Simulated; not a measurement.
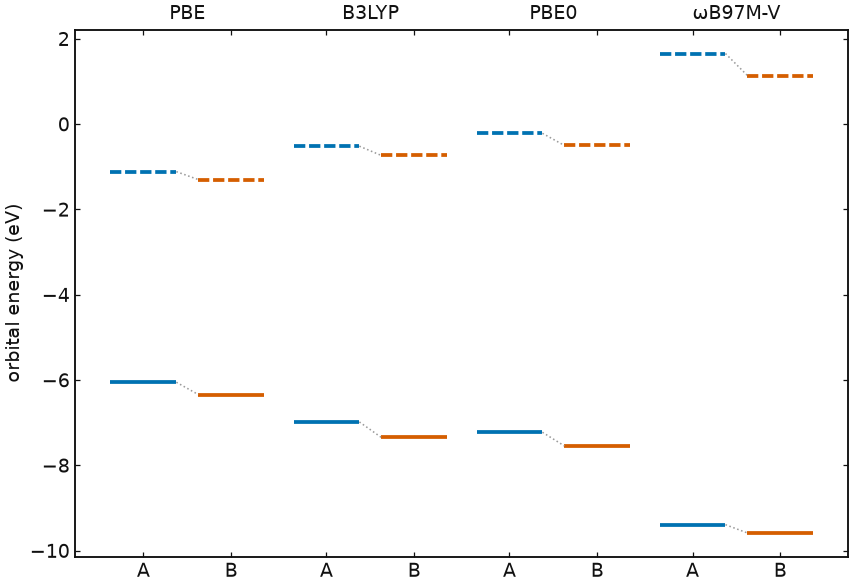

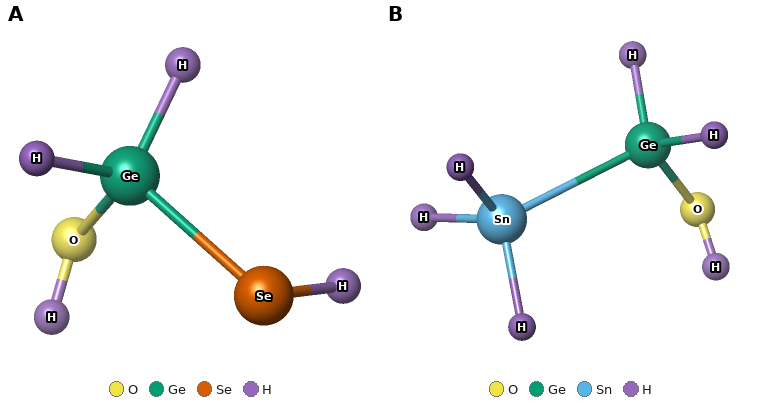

One change: A, GeH₄SeO (SMILES [OH][GeH2][SeH]), becomes B, SnGeH₆O (SMILES [OH][GeH2][SnH3]). SeH on Ge is replaced by SnH₃. HOMO (solid) and LUMO (dashed) computed in def2-TZVPP at PBE0-D4/def2-TZVP geometries, both minima by their frequencies, gas phase. Empty levels above zero depend strongly on the basis.

What does the change do to HOMO and LUMO?

Answer. PBE: the HOMO falls by 0.29 eV, the LUMO falls by 0.19 eV, and the separation goes from 4.94 to 5.04 eV. B3LYP: the HOMO falls by 0.36 eV, the LUMO falls by 0.22 eV, and the separation goes from 6.47 to 6.61 eV. PBE0: the HOMO falls by 0.32 eV, the LUMO falls by 0.28 eV, and the separation goes from 7.01 to 7.04 eV. ωB97M-V: the HOMO falls by 0.19 eV, the LUMO falls by 0.52 eV, and the separation goes from 11.05 to 10.72 eV.

Do the functionals agree on the effect?

Answer. They agree on the direction for both levels; the HOMO shift lies between −0.36 and −0.19 eV and the LUMO shift between −0.52 and −0.19 eV, while the separations themselves differ by up to 6.1 eV between functionals.

Caveats: core potentials past krypton; spin-orbit coupling is left out, and with Sn it can shift these values.
